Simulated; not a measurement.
## Electronic structure of C2H5AlO in real space

Input file:

```
crystal:
  periodic: [false, false, false]
  atoms:
    - {symbol: C, position_ang: [0.570684, 1.345401, -0.537125]}
    - {symbol: C, position_ang: [0.076226, 0.038768, -0.066281]}
    - {symbol: O, position_ang: [0.533642, -1.027600, -0.557004]}
    - {symbol: Al, position_ang: [-0.791750, -1.478892, 0.775605]}
    - {symbol: H, position_ang: [1.337868, 1.245396, -1.308471]}
    - {symbol: H, position_ang: [0.956621, 1.903294, 0.321518]}
    - {symbol: H, position_ang: [-0.279288, 1.924010, -0.912083]}
    - {symbol: H, position_ang: [-0.158460, -2.024734, 2.117127]}
    - {symbol: H, position_ang: [-2.156945, -1.971942, 0.149615]}
basis:
  gaussian: {orbitals: def2-TZVPP}
hamiltonian: {xc: pbe0, dispersion: d4}
output: {orbitals: {seedname: orbitals}}
```

Run with:

```sh
dft run in.yaml --threads 2 --pin off --events-out ev --progress --plain --max-ram 4352MiB
```

Geometry: PBE0-D4/def2-TZVP.

Level of theory: RKS PBE0-D4/def2-TZVPP.

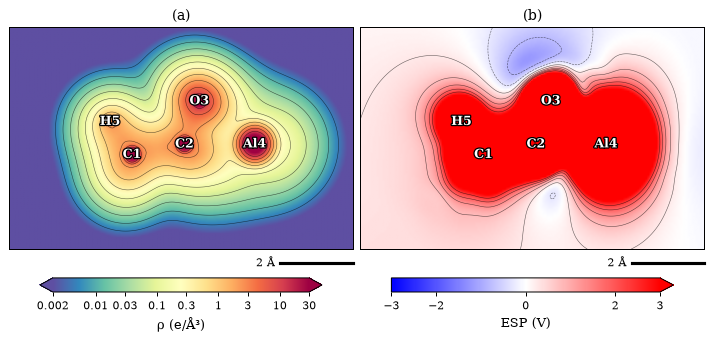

Figure 1. (a) electron density; (b) molecular electrostatic potential on the plane of atoms C2, O3 and Al4.

> What do the fields say about this system?

- The section cuts through C, O, Al and H sites.
- C–O (1.26 Å): the density is about 3 e/Å³ at the midpoint.
- C–C (1.47 Å): the density is about 1.9 e/Å³ at the midpoint.
- Al–O (1.93 Å): ρ at the midpoint is about 0.54 e/Å³.
- C–Al (1.94 Å): ρ is about 0.59 e/Å³ halfway.
- C–H (1.09 Å): the density is about 2 e/Å³ at the midpoint.
- In this plane, outside the dense part of the molecule, the potential is most negative (−1.2 V) near O3.

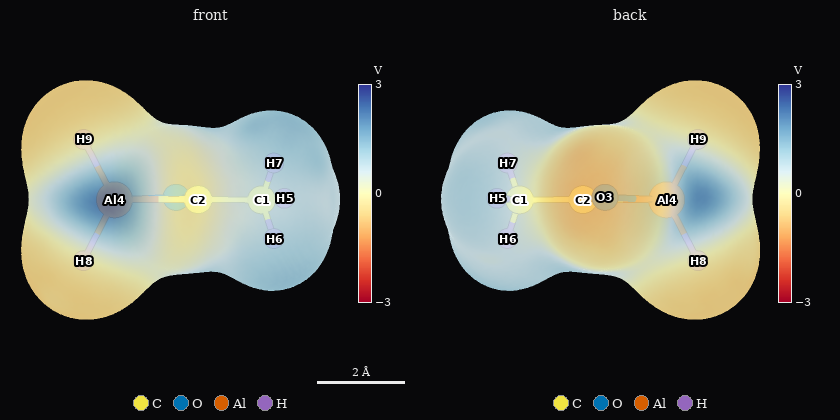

Figure 2. The molecular electrostatic potential painted on the density surface at 0.002 e/bohr³, seen from the front and from behind; the colour scale runs from red (negative) to blue (positive).

> Describe the electrostatic potential map.

The most negative region (about −1.0 V, or −23 kcal/mol for a unit charge) lies over O3, the most positive (about +2.1 V, or +48 kcal/mol for a unit charge) over Al4.

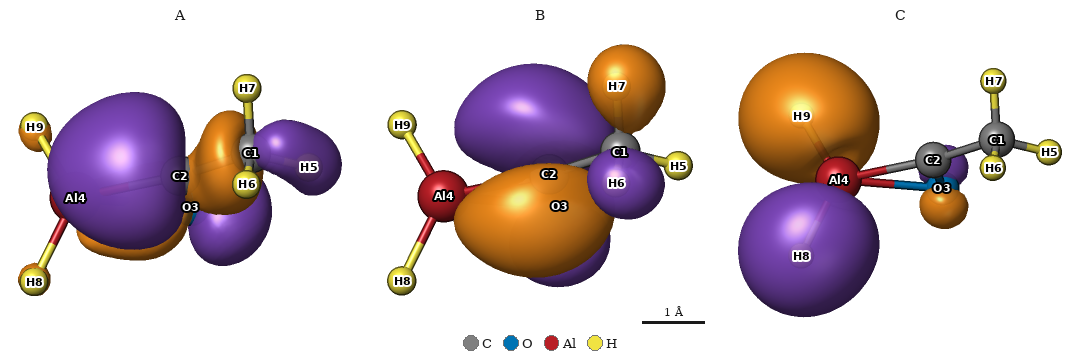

Figure 3. Three frontier orbitals at ±0.1 Å⁻³ᐟ² (orange and purple are the two phases), in no order.

> Which picture is the HOMO−1, the HOMO and the LUMO?

C is the HOMO−1 (−8.14 eV). It lies mainly on Al4 (about 35 %), H8 (about 30 %) and H9 (about 30 %). A is the HOMO (−7.20 eV). By Hirshfeld shares it lies mainly on C2 (about 35 %), O3 (about 30 %), Al4 (about 20 %) and C1 (about 10 %). B is the LUMO (−1.53 eV). It lies mainly on C2 (about 50 %), O3 (about 25 %) and C1 (about 10 %); π-antibonding (π*) across C2–O3.

> What is the HOMO–LUMO gap?

5.67 eV between the orbital energies.

Run time: the PBE0-D4/def2-TZVPP single point behind this (9 atoms in its input) took 2.8 s (wall time) on 2 threads of Arm Neoverse V1. The host was shared, so the time is rough. The program was a development build.
